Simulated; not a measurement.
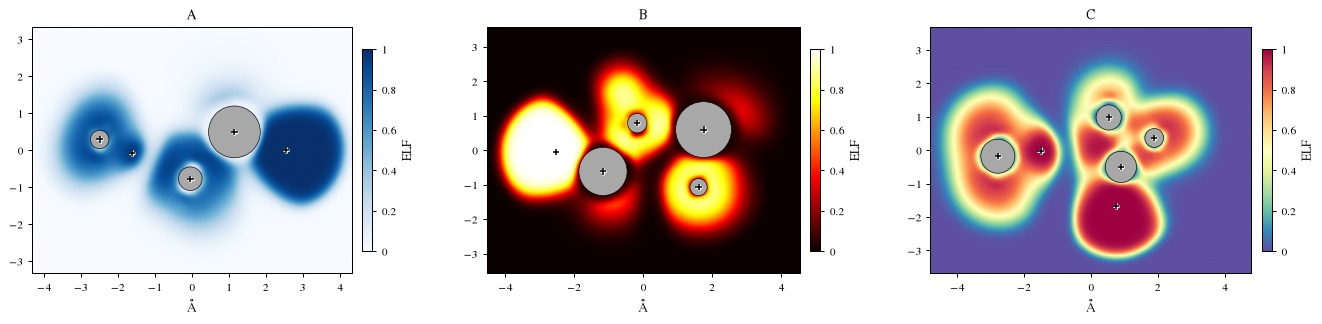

The electron localisation function of 3 systems, each on a plane through atoms (crosses mark nuclei in the plane; grey discs cover the cores).

Method: RKS PBE0-D4/def2-TZVPP.

System 1: CH3BO···HCl, the plane of atoms C4, B1 and H6. The product side of a reaction path; geometry: PBE0-D4/def2-TZVP.

```xyz
8

B    -0.6632   -0.6736    0.6241
Cl    1.6709   -0.6485   -2.2425
O    -1.1153    0.2558    1.4489
C    -0.1600    0.7486    0.4112
H     0.9113   -0.3821   -1.2330
H    -0.7905   -1.8355    0.4476
H    -0.6260    1.4301   -0.2948
H     0.7729    1.1051    0.8385
```

System 2: ClH4NSi···HF, the plane of atoms N2, Si1 and H3. The reactant side of a reaction path; geometry: PBE0-D4/def2-TZVP.

```yaml
atoms:
  - { symbol: Si, position_ang: [-0.7735, -0.6621, -0.4822] }
  - { symbol: N, position_ang: [0.8041, -0.0556, -0.0731] }
  - { symbol: H, position_ang: [-0.7689, -1.6582, -1.5795] }
  - { symbol: H, position_ang: [-1.3485, -1.2327, 0.7531] }
  - { symbol: Cl, position_ang: [-1.8828, 0.9217, -1.1335] }
  - { symbol: H, position_ang: [0.6455, 1.1981, 1.1075] }
  - { symbol: F, position_ang: [0.5908, 1.8363, 1.8086] }
  - { symbol: H, position_ang: [1.3345, 0.3558, -0.8313] }
  - { symbol: H, position_ang: [1.3989, -0.7032, 0.4304] }
```

System 3: AlF2H5OSi, the plane of atoms O6, Si7 and H8. The reactant side of a reaction path; geometry: PBE0-D4/def2-TZVP.

```xyz
10

Al   -1.6673   -0.1241    0.0503
H    -2.3875   -1.0225    1.1194
F    -2.1528   -0.2730   -1.5324
F    -1.1356    1.3905    0.5316
H     0.3158   -1.4000   -0.8207
O     0.1600   -0.7226   -0.1555
Si    1.4526    0.3659    0.1490
H     2.6533   -0.4467   -0.1666
H     1.3945    0.7054    1.5792
H     1.3671    1.5269   -0.7543
```

**Which map belongs to which system?**

Panel A is system 2, ClH4NSi···HF: the plane holds Si, N, H and F. N2···H6 (1.73 Å): the ELF dips to about 0.30 between them (by its geometry a hydrogen bond between the two molecules, with no shared pair). Panel B is system 3, AlF2H5OSi: the plane holds Al, F, O, Si and H. Al–F (1.68 Å): the ELF peaks at about 0.85 in the valence shell of F, 0.6 Å from its nucleus, and is about 0.30 at the midpoint. Panel C is system 1, CH3BO···HCl: the plane holds B, Cl, O, C and H. C4···H5 (2.26 Å): the ELF dips to about 0.10 between them.

Timing: 3 timed runs behind this (PBE0-D4/def2-TZVPP; inputs of 8 to 10 atoms) took 2.3 to 3.2 s of wall time each, on 2 to 4 threads of Arm Neoverse V1. Launch command of the longest: `dft run in.yaml --threads 2 --pin off --events-out ev --progress --plain --max-ram 4352MiB`. The hosts were shared with other jobs. The program was a development build.
